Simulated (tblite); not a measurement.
**Geometry relaxation, with input and output: C7H16Si (part 1 of 2)**

The run: geometry relaxation of C7H16Si. Method and program: GFN2-xTB geometry optimisation, gas phase (tblite 0.8.0).

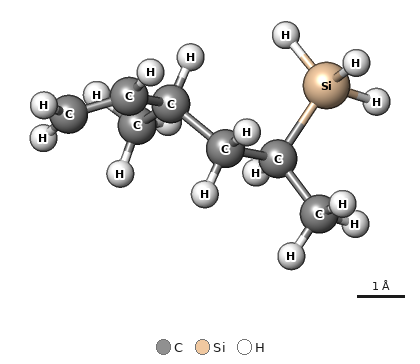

Figure 1. The input geometry (ball-and-stick view, seen at a tilt). Bond lengths as drawn: C–C 1.35 to 1.55 Å, C–H 1.08 to 1.11 Å, C–Si 1.91 Å and H–Si 1.48 to 1.50 Å.

Input:
```
{"job": {"xc": "GFN2-xTB", "basis": "xTB", "kind": "relax"}, "charge": 0, "multiplicity": 1}
C      3.358200     0.966800    -0.192800
C      2.094700     1.247400     0.195600
C      1.019100     0.253300     0.589500
C      1.499800    -1.178500     0.743100
C     -0.136900     0.366000    -0.444000
C     -1.418500    -0.467500    -0.174900
C     -2.301600    -0.444500    -1.434700
Si    -2.388800     0.074400     1.380400
H      3.729100    -0.046300    -0.292100
H      4.033600     1.773300    -0.430000
H      1.811100     2.291300     0.271800
H      0.639900     0.583200     1.567700
H      0.719600    -1.818700     1.201600
H      1.794000    -1.626700    -0.211700
H      2.360100    -1.226300     1.427500
H      0.264300     0.066800    -1.416900
H     -0.419900     1.427600    -0.556600
H     -1.131000    -1.517900    -0.008800
H     -3.194300    -1.068800    -1.294300
H     -2.631000     0.569700    -1.666900
H     -1.758600    -0.830500    -2.292600
H     -2.789300     1.498200     1.248000
H     -1.546600    -0.095000     2.599200
H     -3.618600    -0.777400     1.508600
```

The first line tells a small driver script what to run in tblite; the rest is the geometry in Å.

Machine: 1 CPU thread, shared host.

Launch command:
```bash
OMP_NUM_THREADS=1 python <driver script> task.json out
```

Log:
```
step      E/eV     max force
  0    -675.90522    1.718
  1    -675.94599    1.534
  2    -675.97265    0.324
  3    -675.98435    0.333
  4    -675.99331    0.265
  5    -675.99691    0.172
  6    -676.00195    0.167
  7    -676.00541    0.201
  8    -676.00823    0.146
  9    -676.01004    0.109
 10    -676.01181    0.141
 11    -676.01364    0.180
 12    -676.01537    0.134
 13    -676.01674    0.122
 14    -676.01781    0.078
 15    -676.01867    0.076
 16    -676.01935    0.055
 17    -676.01983    0.043
 18    -676.02015    0.035
 19    -676.02015    0.035
 20    -676.02028    0.032
 21    -676.02055    0.036
 22    -676.02066    0.033
 23    -676.02093    0.035
 24    -676.02109    0.030
 25    -676.02127    0.028
 26    -676.02140    0.028
 27    -676.02153    0.024
 28    -676.02166    0.030
 29    -676.02181    0.027
 30    -676.02198    0.031
 31    -676.02216    0.033
 32    -676.02236    0.029
 33    -676.02257    0.033
 34    -676.02282    0.033
 35    -676.02314    0.042
 36    -676.02353    0.053
 37    -676.02396    0.046
 38    -676.02439    0.041
 39    -676.02477    0.037
 40    -676.02509    0.040
 41    -676.02534    0.033
 42    -676.02556    0.032
 43    -676.02580    0.042
 44    -676.02611    0.067
 45    -676.02649    0.070
 46    -676.02688    0.045
 47    -676.02726    0.046
 48    -676.02760    0.038
 49    -676.02791    0.049
 50    -676.02818    0.038
 51    -676.02844    0.037
 52    -676.02875    0.040
 53    -676.02910    0.052
 54    -676.02943    0.052
 55    -676.02968    0.031
 56    -676.02989    0.032
 57    -676.03010    0.029
 58    -676.03033    0.041
 59    -676.03055    0.031
 60    -676.03073    0.029
 61    -676.03088    0.025
 62    -676.03101    0.031
 63    -676.03115    0.028
 64    -676.03130    0.025
 65    -676.03146    0.030
 66    -676.03163    0.029
 67    -676.03181    0.048
 68    -676.03202    0.033
 69    -676.03226    0.029
 70    -676.03243    0.029
 71    -676.03258    0.030
 72    -676.03276    0.027
 73    -676.03293    0.024
 74    -676.03306    0.022
 75    -676.03317    0.024
 76    -676.03328    0.022
 77    -676.03343    0.024
 78    -676.03357    0.024
 79    -676.03368    0.017
 80    -676.03375    0.018
 81    -676.03382    0.017
 82    -676.03388    0.017
 83    -676.03395    0.018
 84    -676.03402    0.019
 85    -676.03407    0.019
 86    -676.03411    0.013
 87    -676.03415    0.015
 88    -676.03418    0.014
 89    -676.03421    0.011
 90    -676.03424    0.010
 91    -676.03426    0.010
 92    -676.03428    0.009
 93    -676.03431    0.011
 94    -676.03434    0.010
 95    -676.03436    0.011
 96    -676.03438    0.012
 97    -676.03440    0.013
 98    -676.03442    0.009
 99    -676.03444    0.007
100    -676.03445    0.009
101    -676.03447    0.010
102    -676.03448    0.009
103    -676.03450    0.009
104    -676.03452    0.008
105    -676.03454    0.007
106    -676.03455    0.008
107    -676.03457    0.008
108    -676.03459    0.007
109    -676.03460    0.008
110    -676.03461    0.008
111    -676.03463    0.007
112    -676.03465    0.009
113    -676.03466    0.008
114    -676.03467    0.007
115    -676.03468    0.007
116    -676.03470    0.010
117    -676.03471    0.011
118    -676.03472    0.010
119    -676.03473    0.007
120    -676.03473    0.006
121    -676.03474    0.005
122    -676.03474    0.006
123    -676.03474    0.005
124    -676.03475    0.004
```

Trajectory as extended XYZ (Å, eV, eV/Å), 12 frames, from step=0 to step=124:
```
24
Properties=species:S:1:pos:R:3:forces:R:3 step=0 energy=-675.90522
C     3.3582    0.9668   -0.1928   -1.6480   0.1860   0.4470
C     2.0947    1.2474    0.1956    1.4810  -0.6980  -0.3020
C     1.0191    0.2533    0.5895   -0.3460   0.4130  -0.2160
C     1.4998   -1.1785    0.7431    0.1570  -0.6390   0.3890
C    -0.1369    0.3660   -0.4440   -0.1560   0.0460   0.0170
C    -1.4185   -0.4675   -0.1749    0.2920   0.0390  -0.0390
C    -2.3016   -0.4445   -1.4347   -0.1880  -0.0460   0.3460
Si   -2.3888    0.0744    1.3804   -0.2460   0.0620   0.2490
H     3.7291   -0.0463   -0.2921   -0.0870   0.2960   0.0380
H     4.0336    1.7733   -0.4300    0.0210  -0.1460  -0.0160
H     1.8111    2.2913    0.2718   -0.1120  -0.1320  -0.0230
H     0.6399    0.5832    1.5677   -0.0450   0.0130  -0.0800
H     0.7196   -1.8187    1.2016    0.3220   0.4270  -0.3490
H     1.7940   -1.6267   -0.2117   -0.1030   0.1740   0.1780
H     2.3601   -1.2263    1.4275   -0.2010   0.1020  -0.2810
H     0.2643    0.0668   -1.4169    0.0560  -0.0990  -0.0080
H    -0.4199    1.4276   -0.5566    0.0460  -0.3100   0.1820
H    -1.1310   -1.5179   -0.0088    0.0710   0.1980  -0.1500
H    -3.1943   -1.0688   -1.2943    0.2500   0.1950  -0.0060
H    -2.6310    0.5697   -1.6669    0.0530  -0.0900   0.0510
H    -1.7586   -0.8305   -2.2926    0.0680  -0.0150  -0.0710
H    -2.7893    1.4982    1.2480    0.0970  -0.3340   0.0420
H    -1.5466   -0.0950    2.5992   -0.2810   0.0330  -0.3520
H    -3.6186   -0.7774    1.5086    0.4990   0.3250  -0.0470
24
Properties=species:S:1:pos:R:3:forces:R:3 step=11 energy=-676.01364
C     3.3138    0.9481   -0.1857   -0.1650   0.0560   0.0470
C     2.0811    1.2240    0.2044    0.0390  -0.0490   0.0240
C     0.9977    0.2532    0.5886   -0.0410  -0.0100   0.0170
C     1.5010   -1.1780    0.7460   -0.0040   0.0490  -0.0010
C    -0.1301    0.3592   -0.4536   -0.0080  -0.0150   0.0160
C    -1.3878   -0.4718   -0.1743   -0.0220   0.0230   0.0490
C    -2.2876   -0.4383   -1.4129    0.0230  -0.0090   0.0480
Si   -2.3695    0.0866    1.3716    0.0650  -0.0130  -0.0310
H     3.6991   -0.0528   -0.2782   -0.0450   0.0090   0.0280
H     4.0001    1.7408   -0.4298    0.0440  -0.0060  -0.0400
H     1.7640    2.2588    0.2660    0.0430   0.0120  -0.0270
H     0.5972    0.5891    1.5551    0.0070  -0.0290  -0.0250
H     0.7237   -1.8006    1.1810    0.0320  -0.0360   0.0000
H     1.7884   -1.5951   -0.2166   -0.0160  -0.0020   0.0010
H     2.3641   -1.1980    1.4067    0.0040  -0.0210   0.0170
H     0.2788    0.0507   -1.4215    0.0280   0.0310  -0.0130
H    -0.4174    1.4110   -0.5378   -0.0040  -0.0030  -0.0560
H    -1.0841   -1.5159   -0.0345   -0.0170   0.0500  -0.0060
H    -3.1721   -1.0539   -1.2597    0.0060   0.0160  -0.0300
H    -2.6127    0.5775   -1.6363    0.0270  -0.0370   0.0250
H    -1.7495   -0.8209   -2.2810   -0.0480   0.0160  -0.0080
H    -2.7759    1.4904    1.2439    0.0570  -0.0420  -0.0200
H    -1.5690   -0.0938    2.5846    0.0070   0.0180   0.0080
H    -3.5652   -0.7506    1.4908   -0.0110  -0.0080  -0.0220
24
Properties=species:S:1:pos:R:3:forces:R:3 step=22 energy=-676.02066
C     3.2936    0.9470   -0.1802    0.0150   0.0010  -0.0020
C     2.0673    1.2301    0.2165   -0.0130   0.0090  -0.0010
C     0.9875    0.2550    0.5951   -0.0020  -0.0070   0.0020
C     1.4997   -1.1736    0.7467    0.0110  -0.0190   0.0030
C    -0.1269    0.3589   -0.4593    0.0010  -0.0020  -0.0030
C    -1.3788   -0.4753   -0.1745    0.0130  -0.0010  -0.0300
C    -2.2854   -0.4372   -1.4057   -0.0080   0.0000   0.0000
Si   -2.3513    0.0819    1.3722    0.0100  -0.0120  -0.0150
H     3.6665   -0.0597   -0.2579   -0.0070   0.0080   0.0090
H     3.9898    1.7257   -0.4447   -0.0020  -0.0060  -0.0060
H     1.7535    2.2664    0.2611    0.0010   0.0080   0.0110
H     0.5759    0.5801    1.5583   -0.0020   0.0100   0.0130
H     0.7350   -1.8129    1.1806   -0.0090   0.0160   0.0030
H     1.7848   -1.5847   -0.2192    0.0030   0.0010  -0.0060
H     2.3651   -1.1954    1.4048    0.0080   0.0070   0.0080
H     0.2941    0.0527   -1.4238   -0.0050  -0.0130   0.0160
H    -0.4175    1.4093   -0.5569   -0.0020  -0.0120  -0.0020
H    -1.0701   -1.5166   -0.0380   -0.0120  -0.0010  -0.0080
H    -3.1727   -1.0482   -1.2543   -0.0060   0.0040  -0.0060
H    -2.6045    0.5820   -1.6170   -0.0070  -0.0070  -0.0030
H    -1.7592   -0.8145   -2.2832   -0.0150   0.0100   0.0070
H    -2.7416    1.4858    1.2291    0.0230   0.0160  -0.0060
H    -1.5630   -0.0883    2.5936    0.0090  -0.0080   0.0100
H    -3.5533   -0.7488    1.4737   -0.0060  -0.0040   0.0060
24
Properties=species:S:1:pos:R:3:forces:R:3 step=33 energy=-676.02257
C     3.2887    0.9531   -0.1777   -0.0110  -0.0010   0.0090
C     2.0633    1.2378    0.2215   -0.0220  -0.0120  -0.0150
C     0.9849    0.2580    0.5988    0.0100  -0.0110   0.0120
C     1.5018   -1.1688    0.7555    0.0030  -0.0090  -0.0040
C    -0.1256    0.3482   -0.4631    0.0210  -0.0010   0.0040
C    -1.3808   -0.4840   -0.1849    0.0080  -0.0020   0.0190
C    -2.2958   -0.4333   -1.4097    0.0070   0.0000   0.0050
Si   -2.3380    0.0754    1.3702    0.0110   0.0080  -0.0030
H     3.6569   -0.0553   -0.2504    0.0060   0.0010  -0.0090
H     3.9870    1.7277   -0.4481   -0.0070   0.0020   0.0090
H     1.7505    2.2747    0.2695   -0.0080  -0.0130   0.0000
H     0.5724    0.5828    1.5620   -0.0240   0.0160  -0.0160
H     0.7366   -1.8072    1.1883   -0.0240   0.0030   0.0110
H     1.7870   -1.5805   -0.2094    0.0140  -0.0120  -0.0220
H     2.3666   -1.1914    1.4142    0.0070   0.0230   0.0120
H     0.3039    0.0349   -1.4205    0.0060  -0.0160  -0.0150
H    -0.4170    1.3966   -0.5724   -0.0110   0.0050   0.0000
H    -1.0827   -1.5292   -0.0583    0.0270  -0.0020   0.0030
H    -3.1817   -1.0460   -1.2571   -0.0130   0.0120   0.0050
H    -2.6156    0.5872   -1.6121   -0.0080   0.0010   0.0010
H    -1.7784   -0.8058   -2.2938    0.0110   0.0110  -0.0080
H    -2.6920    1.4890    1.2226   -0.0010   0.0040   0.0110
H    -1.5521   -0.1069    2.5922    0.0070  -0.0140  -0.0040
H    -3.5518   -0.7370    1.4794   -0.0080   0.0080  -0.0040
24
Properties=species:S:1:pos:R:3:forces:R:3 step=45 energy=-676.02649
C     3.2701    0.9650   -0.1715   -0.0040   0.0170   0.0070
C     2.0416    1.2423    0.2236    0.0140  -0.0010   0.0060
C     0.9696    0.2561    0.5920   -0.0060  -0.0110  -0.0100
C     1.4999   -1.1603    0.7834    0.0080  -0.0300   0.0000
C    -0.1177    0.3177   -0.4930   -0.0080  -0.0040  -0.0130
C    -1.3750   -0.5060   -0.2054    0.0000   0.0070   0.0210
C    -2.3132   -0.4198   -1.4095    0.0180  -0.0060  -0.0020
Si   -2.2932    0.0632    1.3673   -0.0410   0.0120   0.0560
H     3.6440   -0.0417   -0.2510   -0.0060   0.0350  -0.0020
H     3.9640    1.7472   -0.4313    0.0060  -0.0120  -0.0040
H     1.7189    2.2754    0.2797    0.0240   0.0050  -0.0180
H     0.5265    0.5926    1.5369    0.0080   0.0120   0.0060
H     0.7344   -1.7982    1.2180    0.0040   0.0060   0.0050
H     1.8047   -1.5881   -0.1692    0.0010  -0.0060  -0.0030
H     2.3571   -1.1552    1.4531   -0.0140  -0.0020   0.0130
H     0.3252   -0.0231   -1.4350    0.0040   0.0110  -0.0080
H    -0.4108    1.3627   -0.6316    0.0100  -0.0100  -0.0160
H    -1.0802   -1.5542   -0.0970   -0.0150  -0.0050   0.0010
H    -3.1997   -1.0326   -1.2578    0.0050   0.0260  -0.0010
H    -2.6284    0.6094   -1.5738   -0.0240  -0.0230  -0.0120
H    -1.8129   -0.7667   -2.3132    0.0040  -0.0020  -0.0220
H    -2.5705    1.4978    1.2469    0.0080  -0.0130   0.0220
H    -1.5107   -0.1898    2.5801   -0.0150  -0.0130  -0.0110
H    -3.5554   -0.6740    1.4751    0.0190   0.0060  -0.0160
```

Run time: the GFN2-xTB geometry optimisation behind this (24 atoms in its input) needed 1.1 s on one thread of Arm Neoverse V1. The machine was shared with other jobs, which can slow a run.
